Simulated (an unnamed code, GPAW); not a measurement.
# pentane-1,5-diamine between two Pd chains: relaxation, then transmission at several levels, part 2 of 4

Aim: the conductance of pentane-1,5-diamine between two Pd chains after relaxation, and whether geometry, basis or functional moves it most.

GPAW 26.7.0 and the unnamed code; unnamed-code plane waves; relaxation of the junction with the lead ends held; PAW set soft_1 (the session's first sound run).

So far: The structure; Relaxing the atoms.

## 2. Relaxing the atoms (continued)

Relaxation path (22 of 42):

```tsv
step	energy less that of the first step (eV)	largest force component (eV/Å)
1	0.0000	5.2977
3	-0.9024	0.3295
5	-0.9997	0.0834
7	-1.0739	0.0637
9	-1.1353	0.1546
11	-1.1608	0.2170
13	-1.1723	0.0761
15	-1.1801	0.1407
17	-1.1922	0.2334
19	-1.2209	0.7002
21	-1.3083	0.6568
22	-1.3422	0.2269
24	-1.3635	0.0225
26	-1.3809	0.1846
28	-1.3919	0.1471
30	-1.3964	0.1453
32	-1.4000	0.1039
34	-1.4021	0.1248
36	-1.4056	0.0048
38	-1.4068	0.0433
40	-1.4085	0.0523
42	-1.4099	0.0081
```

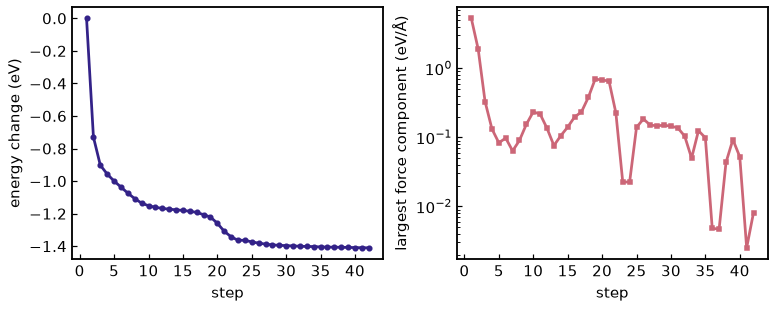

Energy and largest force along the relaxation.

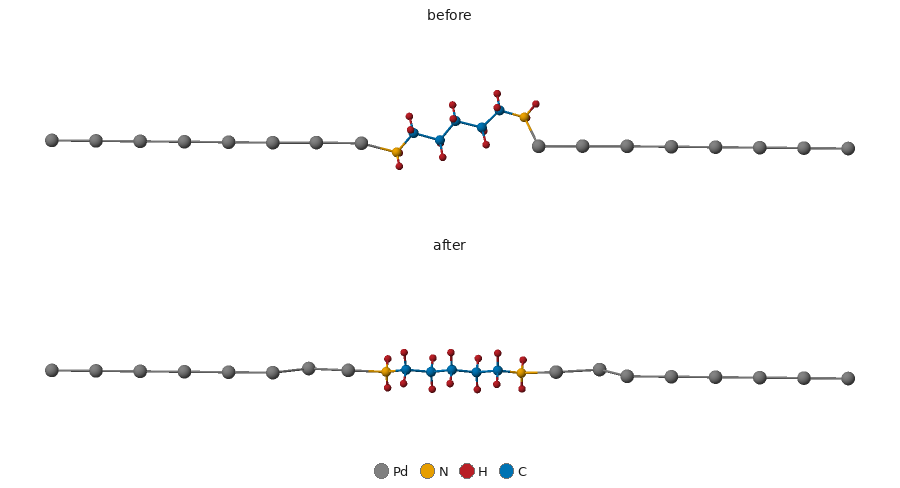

The structure before and after the relaxation, drawn at the same scale.

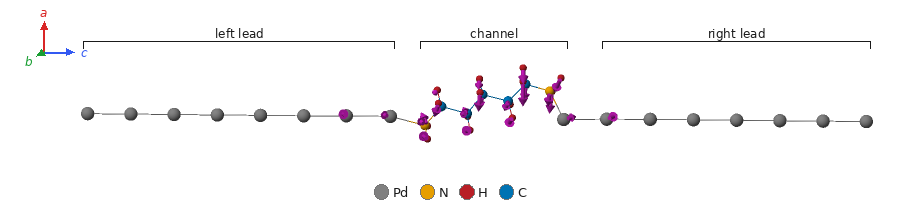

Displacements in the relaxation, scaled; the longest in the cell stands for 2.68 Å.

The atoms that moved most (Å):

```tsv
atom	dx	dy	dz	length
H26	-2.661	-0.340	-0.067	2.683
H29	-1.593	-1.489	-0.913	2.364
H28	-2.313	0.053	-0.254	2.328
H11	0.322	-1.914	-0.911	2.145
H20	-1.998	-0.480	-0.240	2.069
H23	-0.969	-1.608	-0.703	2.005
H17	-0.255	-1.790	-0.826	1.987
Pd31	0.240	-1.697	0.742	1.867
```

Final coordinates:

```cif
data_structure
_symmetry_space_group_name_H-M 'P 1'
_symmetry_Int_Tables_number 1
_cell_length_a 12.1982
_cell_length_b 10.5090
_cell_length_c 47.5441
_cell_angle_alpha 90.000
_cell_angle_beta 90.000
_cell_angle_gamma 90.000
_cell_volume 6094.70
loop_
_atom_site_label
_atom_site_type_symbol
_atom_site_fract_x
_atom_site_fract_y
_atom_site_fract_z
_atom_site_occupancy
Pd1 Pd 0.50000 0.50000 0.02629 1
Pd2 Pd 0.50000 0.50000 0.07887 1
Pd3 Pd 0.50000 0.50000 0.13146 1
Pd4 Pd 0.50000 0.50000 0.18404 1
Pd5 Pd 0.50000 0.50000 0.23662 1
Pd6 Pd 0.50000 0.50000 0.28921 1
Pd7 Pd 0.50988 0.34269 0.32748 1
Pd8 Pd 0.50885 0.42571 0.37684 1
N9 N 0.49883 0.35523 0.42000 1
H10 H 0.55377 0.28159 0.41984 1
H11 H 0.42273 0.31415 0.42046 1
H12 H 0.59733 0.47460 0.44477 1
H13 H 0.45630 0.51198 0.44511 1
C14 C 0.51494 0.43273 0.44593 1
H15 H 0.55932 0.27663 0.47334 1
C16 C 0.50082 0.35670 0.47336 1
H17 H 0.41824 0.31387 0.47357 1
H18 H 0.59942 0.47746 0.50044 1
C19 C 0.51676 0.43505 0.50044 1
H20 H 0.45864 0.51538 0.50051 1
H21 H 0.55956 0.27577 0.52727 1
C22 C 0.50111 0.35591 0.52741 1
H23 H 0.41850 0.31314 0.52721 1
H24 H 0.59807 0.47289 0.55609 1
C25 C 0.51564 0.43109 0.55494 1
H26 H 0.45705 0.51037 0.55593 1
N27 N 0.49981 0.35280 0.58077 1
H28 H 0.42367 0.31178 0.58031 1
H29 H 0.55472 0.27907 0.58076 1
Pd30 Pd 0.51050 0.42149 0.62408 1
Pd31 Pd 0.51841 0.33928 0.67345 1
Pd32 Pd 0.50000 0.50000 0.71079 1
Pd33 Pd 0.50000 0.50000 0.76338 1
Pd34 Pd 0.50000 0.50000 0.81596 1
Pd35 Pd 0.50000 0.50000 0.86854 1
Pd36 Pd 0.50000 0.50000 0.92113 1
Pd37 Pd 0.50000 0.50000 0.97371 1
```

This step gave:

```
free energy         : -113776.7568 eV
smearing term TS    : 1.694 eV
symmetry operations : 1
```

The relaxation lowered the energy of the cell by 1.41 eV.

## 3. Plane waves, PBE

Plane waves give the reference curve, free of the bias of atom-centred orbitals.

This step: unnamed-code plane waves; Landauer transmission by layers, zero bias; PAW set soft_1 (unnamed code).

Input file input.yaml:

```yaml
crystal:
  lattice:
    - [12.1981639502, 0.0, 0.0]
    - [0.0, 10.509008425, 0.0]
    - [0.0, 0.0, 47.5440789249]
  atoms:
    - { symbol: Pd, position: [0.5, 0.5, 0.0262913917] }
    - { symbol: Pd, position: [0.5, 0.5, 0.078874175] }
    - { symbol: Pd, position: [0.5, 0.5, 0.1314569583] }
    - { symbol: Pd, position: [0.5, 0.5, 0.1840397416] }
    - { symbol: Pd, position: [0.5, 0.5, 0.2366225249] }
    - { symbol: Pd, position: [0.5, 0.5, 0.2892053082] }
    - { symbol: Pd, position: [0.5098815375, 0.3426858002, 0.3274775485] }
    - { symbol: Pd, position: [0.5088508621, 0.4257134613, 0.3768449819] }
    - { symbol: "N", position: [0.4988308839, 0.3552322094, 0.4199968763] }
    - { symbol: H, position: [0.5537729954, 0.2815870631, 0.4198396596] }
    - { symbol: H, position: [0.4227330663, 0.3141504856, 0.420456029] }
    - { symbol: H, position: [0.5973336452, 0.4746026197, 0.4447747913] }
    - { symbol: H, position: [0.4563026941, 0.5119812294, 0.4451084186] }
    - { symbol: C, position: [0.5149421987, 0.4327273924, 0.4459264096] }
    - { symbol: H, position: [0.5593161385, 0.2766287354, 0.4733416332] }
    - { symbol: C, position: [0.5008220872, 0.3566995285, 0.4733610271] }
    - { symbol: H, position: [0.4182445687, 0.3138668561, 0.4735695481] }
    - { symbol: H, position: [0.59941895, 0.4774577933, 0.500436607] }
    - { symbol: C, position: [0.5167616049, 0.4350490097, 0.5004353876] }
    - { symbol: H, position: [0.4586356301, 0.515380263, 0.5005126383] }
    - { symbol: H, position: [0.5595563133, 0.2757745891, 0.5272660486] }
    - { symbol: C, position: [0.5011142206, 0.3559061866, 0.5274086086] }
    - { symbol: H, position: [0.4185018537, 0.3131445482, 0.5272057715] }
    - { symbol: H, position: [0.5980705221, 0.4728881891, 0.5560915169] }
    - { symbol: C, position: [0.5156388424, 0.4310911189, 0.5549440414] }
    - { symbol: H, position: [0.4570459849, 0.5103668487, 0.5559304814] }
    - { symbol: "N", position: [0.4998139941, 0.3527973974, 0.5807668238] }
    - { symbol: H, position: [0.4236685885, 0.3117760728, 0.5803055942] }
    - { symbol: H, position: [0.5547158727, 0.2790740621, 0.5807637883] }
    - { symbol: Pd, position: [0.5104994283, 0.4214875489, 0.6240836963] }
    - { symbol: Pd, position: [0.5184114494, 0.3392822795, 0.673450104] }
    - { symbol: Pd, position: [0.5, 0.5, 0.7107946918] }
    - { symbol: Pd, position: [0.5, 0.5, 0.7633774751] }
    - { symbol: Pd, position: [0.5, 0.5, 0.8159602584] }
    - { symbol: Pd, position: [0.5, 0.5, 0.8685430417] }
    - { symbol: Pd, position: [0.5, 0.5, 0.921125825] }
    - { symbol: Pd, position: [0.5, 0.5, 0.9737086083] }
kpoints:
  mp_grid: { grid: [1, 1, 2] }
hamiltonian:
  xc: pbe
  pseudopotentials: { kind: paw, paw: { folder: soft_1 } }
scf:
  occupations: { method: fermi_dirac, width: 0.1 }
output:
  transmission:
    leads: [[0, 1]]
    e_range: [-2, 2]
    de: 0.025
    kmesh: [1, 1]
    reduced_basis: true
  write_potential: true
  write_density: true
  volumetric_format: npy
```

The run is started by

```sh
$ dft run input.yaml --threads 4 --pin off --max-ram 8192MiB --backend cpu --events-out ev --progress --plain --runs-dir out
```

Numbers of over 12 decimals in the logs are rounded to 6 here.

What it wrote:

```text
[...]
Crystal: 37 atoms, lattice volume = 6094.704 Å³
Basis set: ecut = 420 eV, 119185 PW (Γ)
Bands: 203, of which v1, the nominal top of the filled ones, is band 166 counted from 1 (165 counted from 0)
Symmetry: 1 space group operations
[...]
k-points: 2
[...]
SCF iter   1: F=—  HF=-113802.352040 eV  |F-HF|=—  |Δ(HF+E_count)|=         —  Δρ=3.91e-2  dr2=1.20e2  ethr=3.10e-3  ⟨swp⟩=18.0  Hψ=2566  notcnv=0
[...]
SCF iter  17: F=-113776.756181 eV  HF=-113776.756181 eV  |F-HF|=2.94e-8  |Δ(HF+E_count)|=   1.82e-7  Δρ=6.03e-7  dr2=4.79e-8  ethr=3.01e-11  ⟨swp⟩=29.5  Hψ=1981  notcnv=0
SCF 1 converged in 17 iterations: F = -113776.756181 eV  dr2 = 4.79e-8
[...]
transmission: 8 of 75 steps passed
transmission: 15 of 75 steps passed
[...]
transmission: 75 of 75 steps passed
WARN: The input density's exchange-correlation potential varies sharply where the density is thin. Do not read a vacuum level from v_tot or v_xc, or from such a field of the output density. On a cell that repeats whose density bears no net charge and no dipole along the vacuum's axis use v_es (v_loc + v_h of the components); under efield.dipole_correction with no amplitude use v_es + v_field, which holds any external [...]
SCF converged after 17 iterations
Free energy (F): -113776.756181 eV
[...]
Internal energy: -113775.062429 eV  (E = F + TS)
E sigma→0 (E₀):  -113775.909305 eV
Entropy (-TS):   -1.693752 eV (-45.777 meV/atom)
Fermi energy:    -3.624744 eV
[...]
--- Band table (eV) ---
  k-point 0: bands = [... 162 lower, -3.7716, -3.7576, -3.7212, -3.6390, -3.6044, -3.5890, -3.5611, -3.5252, ... 33 higher]
  k-point 1: bands = [... 162 lower, -3.7680, -3.7582, -3.7231, -3.6390, -3.6044, -3.5867, -3.5626, -3.5252, ... 33 higher]
--- Transmission ---
  basis      : 1127 plane waves across, 75 finite elements along
  points     : 1, standing for a mesh of 1 x 1
  filling    : by the input's occupations and mesh, since the crystals that have channels conduct as metals do. If one of these is a semiconductor, that mesh has misplaced its level
  energies   : 161 from -2.000000 to 2.000000 eV about the Fermi level, 0.025000 eV apart; the leads are filled to 0.000000 eV, and channels, transmission and decay are at 0.000000 eV
  crystal 0  : Pd1, at the sites [0, 1], period 2.5000 Å, over 30.00 Å; its Hamiltonian steps by up to 9.3 meV
    offset         : up to 0.0000 Å between an atom of the period and one for which it stands
    filled         : 12.2 meV under the level at which it is neutral
    channels       : 4.000000e0 a spin
    conductance    : 2.4112e14 S/m² at 300 K; may be off by some 0.0 % by where its bands' edges are placed, 0.2 % from the distance to neutral
  junction   : crystal 0 to crystal 0, 0.70 to 45.74 Å
    transmission   : 2.130495e-3 a spin
    conductance    : 1.2988e11 S/m² at 300 K (1.2992e11 on every other energy)
    error estimate : 0.0 % from the energy spacing and 0.0 % from band edges of the leads and from resonances (wavevectors taken as independent; lower de), 6.5 % from the steps of its leads' Hamiltonians or their offsets (lay more layers), 4.1 % from the distance to neutral
    resistance     : 7.6955e0 Ω µm² beyond half of each lead's own
```

The job ended after 2 h (4 threads of Intel Xeon Platinum 8375C at 2.90GHz (Ice Lake), shared host; peak memory 6.7 GiB; 6 h of CPU time).

The column dr2 measures how far the density is from self-consistency, as an energy; F and HF (Harris–Foulkes) agree once it is small.

Numbers from this step:

| Property | Result |
| --- | --- |
| free energy | -113776.7562 eV |
| level to which the leads are filled | 0 eV from the Fermi level |
| transmission at the Fermi level, one spin | 0.002130 |
| lead channels at the Fermi level, one spin | 4 |
| step of the lead's Hamiltonian over a period | 9.3 meV |
| offset of the lead | 0 Å |
| distance of the lower lead's level from neutral | 12.2 meV |
| conductance | 0.002149 G₀ |

One spin. Table of transmission, zone mean by energy, zero at the Fermi level:

```tsv
energy (eV)	transmission, zone mean
-2.000	2.9e-4
-1.800	7.2e-4
-1.600	0.00180
-1.400	0.00196
-1.200	0.0174
-1.000	0.00186
-0.800	0.00607
-0.600	0.00327
-0.525	0.209
-0.400	0.00745
-0.200	0.00392
0.000	0.00213
0.200	0.00152
0.400	0.00132
0.600	0.00134
0.800	0.00132
1.000	0.00119
1.200	0.00102
1.400	8.8e-4
1.600	8.1e-4
1.800	8.5e-4
2.000	0.00122
```

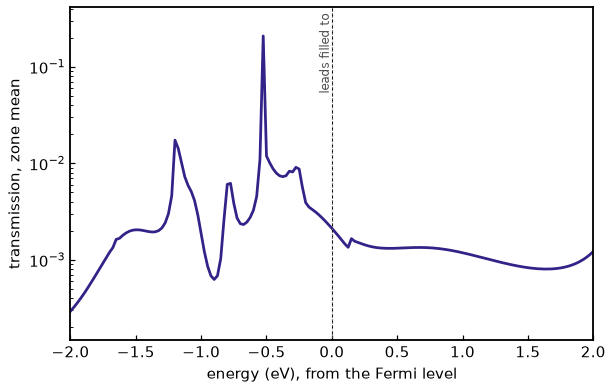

Transmission, zone mean against energy.

One spin. The open channels, zone mean by energy, zero at the Fermi level:

```tsv
energy (eV)	open channels, zone mean
-2.0000	3
-1.7500	3
-1.5000	3
-1.2500	3
-1.0000	5
-0.7500	5
-0.5000	4
-0.2500	4
0.0000	4
0.2500	1
0.5000	1
0.7500	1
1.0000	1
1.2500	1
1.5000	1
1.7500	1
2.0000	1
```

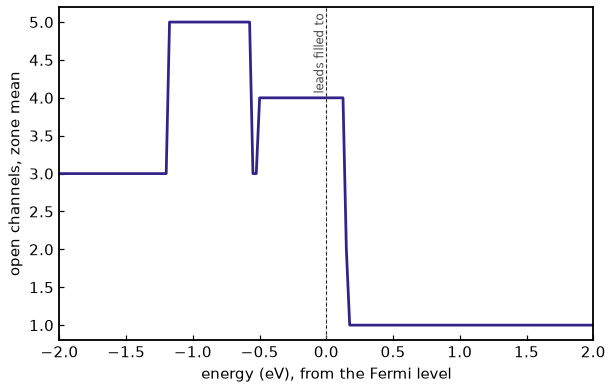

Open channels, zone mean, plotted against energy.

Crystal 0, spin -, k parallel (0, 0); distinct values, listed up to 1.5 1/Å. Im kz of the slowest decaying states against energy, zero at the Fermi level:

```tsv
energy (eV)	decay 1 (Å⁻¹)	decay 2 (Å⁻¹)	decay 3 (Å⁻¹)	decay 4 (Å⁻¹)
-2.0000	0.729	0.819	0.819	1.32
-1.7500	0.666	0.703	0.703	1.29
-1.5000	0.543	0.543	0.596	1.27
-1.2500	0.245	0.245	0.516	1.24
-1.0000	0.419	1.22	1.23	1.26
-0.7500	0.291	1.19	1.21	1.24
-0.5000	0.263	0.263	1.17	1.18
-0.2500	0.518	0.518	1.14	1.16
0.0000	0.655	1.11	1.13	1.15
0.2500	0.116	0.117	0.142	0.751
0.5000	0.204	0.205	0.266	0.824
0.7500	0.255	0.255	0.347	0.883
1.0000	0.288	0.288	0.411	0.932
1.2500	0.310	0.310	0.464	0.971
1.5000	0.322	0.323	0.509	0.942
1.7500	0.327	0.328	0.548	0.913
2.0000	0.324	0.324	0.582	0.885
```

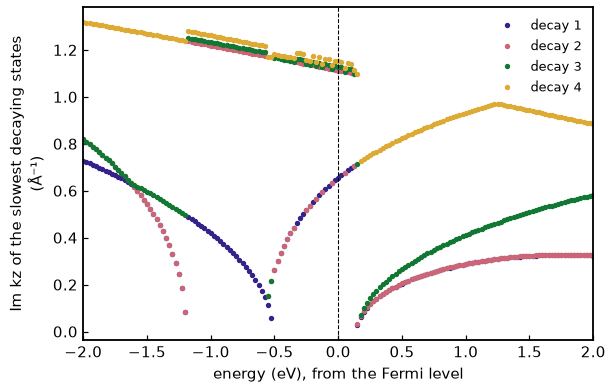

Im kz of the slowest decaying states against energy.

Crystal 0, spin -, k parallel (0, 0). Table of Re kz of states that move upwards by energy, zero at the Fermi level:

```tsv
energy (eV)	channel 1 (Å⁻¹)	channel 2 (Å⁻¹)	channel 3 (Å⁻¹)	channel 4 (Å⁻¹)	channel 5 (Å⁻¹)
-2.0000	-0.781	-0.781	0.602	-	-
-1.7500	-0.695	-0.694	0.645	-	-
-1.5000	-0.616	-0.616	0.689	-	-
-1.2500	-0.542	-0.542	0.734	-	-
-1.0000	-0.471	-0.470	0.484	0.484	0.783
-0.7500	-0.399	-0.399	0.817	0.817	0.836
-0.5000	-0.325	-0.325	0.0740	0.898	-
-0.2500	-0.244	-0.244	0.307	0.974	-
0.0000	-0.142	-0.141	0.425	1.08	-
0.2500	0.513	-	-	-	-
0.5000	0.584	-	-	-	-
0.7500	0.644	-	-	-	-
1.0000	0.695	-	-	-	-
1.2500	0.740	-	-	-	-
1.5000	0.781	-	-	-	-
1.7500	0.818	-	-	-	-
2.0000	0.853	-	-	-	-
```

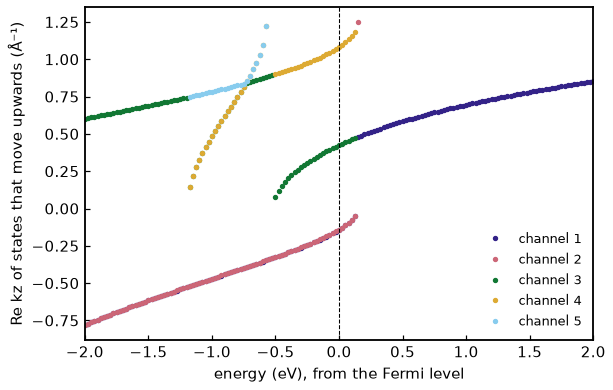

Re kz of states that move upwards against energy.

The electrostatic potential energy of an electron (with the applied field's), less the Fermi level, planar mean oscillates, so the rows of the table below give means over windows of 2.5 Å about each position, cut where the curve ends. Its first 14 maxima inside the range that stand out by 2 % of the span (Å: eV): 2.5: 5.12, 5.1: 5.10, 7.4: 5.08, 10.0: 5.01, 12.5: 4.93, 14.7: 4.40, 16.6: 4.45, 18.9: 3.80, 20.5: 2.98, 21.8: 2.95, 23.2: 2.89, 24.4: 2.87, 25.7: 2.96, 27.0: 2.98. Its first 14 minima: 1.2: 4.07, 3.7: 4.05, 6.2: 4.04, 8.8: 3.99, 11.3: 3.92, 13.8: 3.78, 15.6: 3.62, 18.0: 3.18, 20.1: 2.62, 21.2: 2.38, 22.6: 2.33, 23.8: 2.29, 25.1: 2.31, 26.4: 2.38.

The electrostatic potential energy of an electron (with the applied field's), less the Fermi level, planar mean by z; means over each step:

```tsv
z (Å)	electrostatic potential energy of an electron (with the applied field's), less the Fermi level, planar mean (eV)
0.0	4.63
2.5	4.62
5.0	4.61
7.5	4.59
10.0	4.52
12.5	4.43
15.0	3.98
17.5	3.80
20.0	3.05
22.5	2.64
25.0	2.64
27.5	3.01
30.0	3.79
32.5	3.97
35.0	4.43
37.5	4.52
40.0	4.58
42.5	4.61
45.0	4.62
```

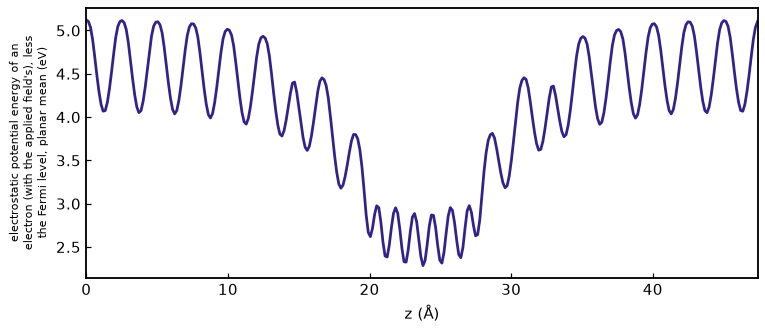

Electrostatic potential energy of an electron (with the applied field's), less the Fermi level, planar mean against z.

The valence density, planar mean oscillates, so the rows of the table below give means over windows of 2.5 Å about each position, cut where the curve ends. Its first 14 maxima inside the range that stand out by 2 % of the span (Å: e/Å³): 1.2: 0.135, 3.7: 0.136, 6.2: 0.137, 8.8: 0.137, 11.3: 0.136, 13.8: 0.136, 15.6: 0.137, 18.0: 0.136, 19.9: 0.0529, 21.1: 0.0437, 22.6: 0.0436, 23.8: 0.0444, 25.1: 0.0440, 26.4: 0.0443. Its first 14 minima: 2.5: 0.00940, 5.1: 0.00947, 7.4: 0.00961, 10.0: 0.00944, 12.5: 0.00953, 14.7: 0.0255, 16.8: 0.0113, 19.0: 0.0117, 20.7: 0.0314, 21.8: 0.0277, 23.2: 0.0291, 24.4: 0.0296, 25.7: 0.0275, 26.9: 0.0321.

Table of valence density, planar mean by z; means over each step:

```tsv
z (Å)	valence density, planar mean (e/Å³)
0.0	0.0562
2.5	0.0562
5.0	0.0562
7.5	0.0562
10.0	0.0562
12.5	0.0563
15.0	0.0808
17.5	0.0583
20.0	0.0336
22.5	0.0354
25.0	0.0355
27.5	0.0344
30.0	0.0578
32.5	0.0794
35.0	0.0564
37.5	0.0562
40.0	0.0562
42.5	0.0562
45.0	0.0562
```

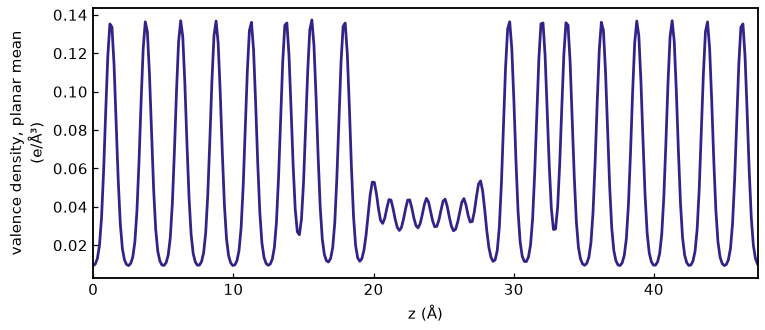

Valence density, planar mean against z.

The largest of the program's own error estimates on the conductance is 6.5 %. T at the Fermi level is 0.00213 of 4 open channels a spin.

(Continued in part 3 of 4.)

[Logs are printed without paths, hosts, clocks, repeated set-up lines and the standing remarks that a program may print on its own settings, such as how far it seeks lower states.]

[Hosts, paths, dates, database ids (printed as entryN), source tags and the programs' standing remarks are cut or masked in the printed files.]
